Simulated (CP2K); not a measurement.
**C2H4OSSi (SMILES O[SiH]1C=C1S): MNDO**

What is the energy change on altering one bond length of C2H4OSSi at MNDO? 

Program for the calculation: CP2K 2026.2.

1 further run of the same task is left out (set aside as unsound or not needed).

## 1. Starting point

C2H4OSSi has 9 atoms, charge 0, and is taken as a singlet. As SMILES, `O[SiH]1C=C1S`. The coordinates come from a GFN2-xTB relaxation. This is one conformer, not always the lowest.

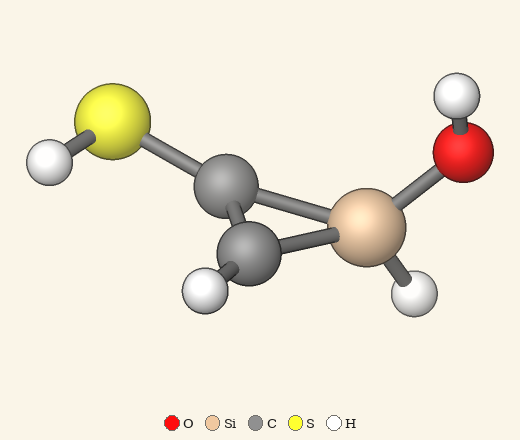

Viewed from a chosen angle; oxygen red, silicon light orange, carbon grey, sulfur yellow, hydrogen white.

## 2. A single-point energy at MNDO

run.inp reads:

```
&GLOBAL
   PROJECT run
   RUN_TYPE ENERGY
   PRINT_LEVEL MEDIUM
&END GLOBAL

&FORCE_EVAL
   METHOD QUICKSTEP
   &DFT
      &QS
         METHOD MNDO
         EPS_DEFAULT 1.0E-10
         &SE
            &COULOMB
               CUTOFF [angstrom] 50
               RC_RANGE [angstrom] 0
            &END COULOMB
            &EXCHANGE
               CUTOFF [angstrom] 50
               RC_RANGE [angstrom] 0
            &END EXCHANGE
         &END SE
      &END QS
      &POISSON
         PERIODIC NONE
         POISSON_SOLVER ANALYTIC
      &END POISSON
      &SCF
         SCF_GUESS ATOMIC
         EPS_SCF 1.0E-07
         MAX_SCF 100
         &DIAGONALIZATION
            ALGORITHM STANDARD
         &END DIAGONALIZATION
         &MIXING
            METHOD DIRECT_P_MIXING
            ALPHA 0.4
         &END MIXING
      &END SCF
      &PRINT
         &MOMENTS
            PERIODIC F
            REFERENCE COM
            MAX_MOMENT 1
         &END MOMENTS
         &MO ON
            ENERGIES T
            OCCUPATION_NUMBERS T
            NDIGITS 6
            &EACH
               QS_SCF 0
            &END EACH
            ADD_LAST NUMERIC
         &END MO
         &HIRSHFELD OFF
         &END HIRSHFELD
      &END PRINT
   &END DFT
   &SUBSYS
      &CELL
         ABC 13.9 13.7 14.2
         PERIODIC NONE
      &END CELL
      &COORD
         O      0.492490     1.569170     1.723210
         Si     0.910010     0.602660     0.491270
         C      0.140220    -1.046730     0.117310
         C     -0.308930    -0.105860    -0.738900
         S     -1.409620    -0.109470    -2.096830
         H     -0.368590     1.556310     2.131610
         H      2.243310     1.057490     0.194890
         H     -0.014390    -2.106060     0.235640
         H     -1.684510    -1.417500    -2.058200
      &END COORD
      &TOPOLOGY
         &CENTER_COORDINATES
         &END CENTER_COORDINATES
      &END TOPOLOGY
   &END SUBSYS
&END FORCE_EVAL
```

Command:

```console
OMP_NUM_THREADS=1 cp2k.psmp -i run.inp > run.out 2>&1
```

Standard output:

```text
CP2K| version string:                                       CP2K version 2026.2
[...]
 GLOBAL| Method name                                                        CP2K
[...]
 GLOBAL| Run type                                                         ENERGY
[...]
                             - Atoms:                                          9
[...]
                             - Spherical basis functions:                     24
[...]
 Number of electrons:                                                         28
[...]
     1 P_Mix/Diag. 0.40E+00    0.0     0.87054129       -28.4520910477 -2.85E+01
[...]
    23 DIIS/Diag.  0.56E-07    0.0     0.00000007       -34.9119236169 -1.42E-14
  *** SCF run converged in    23 steps ***
  Core-core repulsion energy [eV]:                           1751.77901235881086
  Core Hamiltonian energy [eV]:                             -1534.12994406142661
  Two-electron integral energy [eV]:                        -2335.30164601644037
  Electronic energy [eV]:                                   -2701.78076706964657
  Total energy [eV]:                                         -950.00175471083594
  Atomic reference energy [eV]:                               949.36737555220418
  Heat of formation [kcal/mol]:                               -14.62913209025008
[...]
 SE_DIPOLE| Moment [Debye]         -0.71845049       0.39483538      -1.64211319
 SE_DIPOLE| Derivative [a.u.]       0.00000000       0.00000000       0.00000000
 ENERGY| Total FORCE_EVAL ( QS ) energy [hartree]            -34.911923616921932
[...]
```

Run time: 1.2 s. Hardware: 1 thread of AMD EPYC 7R43 (Zen 3), shared host; peak memory 0.18 GiB.

## 3. The distorted shape

calc.inp reads:

```
&FORCE_EVAL
 METHOD QS
 &DFT
  CHARGE 0
  MULTIPLICITY 1
  &QS
   METHOD MNDO
   EPS_DEFAULT 1.0E-10
   &SE
    &COULOMB
     CUTOFF [angstrom] 50
     RC_RANGE [angstrom] 0
    &END COULOMB
    &EXCHANGE
     CUTOFF [angstrom] 50
     RC_RANGE [angstrom] 0
    &END EXCHANGE
   &END SE
  &END QS
  &POISSON
   PERIODIC NONE
   POISSON_SOLVER ANALYTIC
  &END POISSON
  &SCF
   SCF_GUESS ATOMIC
   EPS_SCF 1.0E-07
   MAX_SCF 100
   &DIAGONALIZATION
    ALGORITHM STANDARD
   &END DIAGONALIZATION
   &MIXING
    METHOD DIRECT_P_MIXING
    ALPHA 0.4
   &END MIXING
  &END SCF
  &PRINT
   &MOMENTS
    PERIODIC F
    REFERENCE COM
    MAX_MOMENT 1
   &END MOMENTS
   &MO ON
    ENERGIES T
    OCCUPATION_NUMBERS T
    NDIGITS 6
    &EACH
     QS_SCF 0
    &END EACH
    ADD_LAST NUMERIC
   &END MO
   &HIRSHFELD OFF
   &END HIRSHFELD
  &END PRINT
 &END DFT
 &SUBSYS
  &CELL
   ABC [angstrom] 14 13.7 14.2
   PERIODIC NONE
  &END CELL
  &COORD
   O      0.588708     2.027013     1.709689
   Si     1.006228     1.060503     0.477749
   C      0.236438    -0.588887     0.103789
   C     -0.212712     0.351983    -0.752421
   S     -1.313402     0.348373    -2.110351
   H     -0.272372     2.014153     2.118089
   H      2.339528     1.515333     0.181369
   H      0.081828    -1.648217     0.222119
   H     -1.684510    -1.417500    -2.058200
  &END COORD
  &TOPOLOGY
   &CENTER_COORDINATES
   &END CENTER_COORDINATES
  &END TOPOLOGY
 &END SUBSYS
&END FORCE_EVAL
&GLOBAL
 PROJECT calc
 RUN_TYPE ENERGY
 PRINT_LEVEL MEDIUM
&END GLOBAL
```

Command:

```console
OMP_NUM_THREADS=1 cp2k.psmp -i calc.inp -o calc.out
```

Standard output:

```text
CP2K| version string:                                       CP2K version 2026.2
[...]
 GLOBAL| Method name                                                        CP2K
[...]
 GLOBAL| Run type                                                         ENERGY
[...]
                             - Atoms:                                          9
[...]
                             - Spherical basis functions:                     24
[...]
 Number of electrons:                                                         28
[...]
     1 P_Mix/Diag. 0.40E+00    0.0     0.76954745       -28.5499295170 -2.85E+01
[...]
    25 DIIS/Diag.  0.68E-07    0.0     0.00000007       -34.8366136958 -5.68E-14
  *** SCF run converged in    25 steps ***
  Core-core repulsion energy [eV]:                           1735.27146760712458
  Core Hamiltonian energy [eV]:                             -1532.69167225649153
  Two-electron integral energy [eV]:                        -2301.06452577884056
  Electronic energy [eV]:                                   -2683.22393514591158
  Total energy [eV]:                                         -947.95246753878700
  Atomic reference energy [eV]:                               949.36737555220418
  Heat of formation [kcal/mol]:                                32.62855650629876
[...]
 SE_DIPOLE| Moment [Debye]         -0.77702171       0.20035114      -1.66089780
 SE_DIPOLE| Derivative [a.u.]       0.00000000       0.00000000       0.00000000
 ENERGY| Total FORCE_EVAL ( QS ) energy [hartree]            -34.836613695792906
[...]
```

It took 1.2 s on 1 thread of AMD EPYC 7R43 (Zen 3), shared host; peak memory 0.18 GiB.

## 4. Results

Level: MNDO.

| quantity | value |
| --- | --- |
| first shape: total energy | -34.91192 Eh |
| first shape: dipole moment | 1.84 D |
| first shape: HOMO energy | -8.78 eV |
| first shape: heat of formation | -14.6 kcal/mol |
| distorted shape: total energy | -34.83661 Eh |
| distorted shape: dipole moment | 1.84 D |
| distorted shape: HOMO energy | -8.69 eV |
| distorted shape: heat of formation | 32.6 kcal/mol |
| energy change with the S5–H9 bond stretched from 1.337 to 1.805 Å | 2.049 eV |

What this shows: With the S5–H9 bond stretched from 1.337 to 1.805 Å the energy rises by 2.05 eV (47 kcal/mol). The first shape isn't relaxed at this level, so the change isn't measured from a minimum.
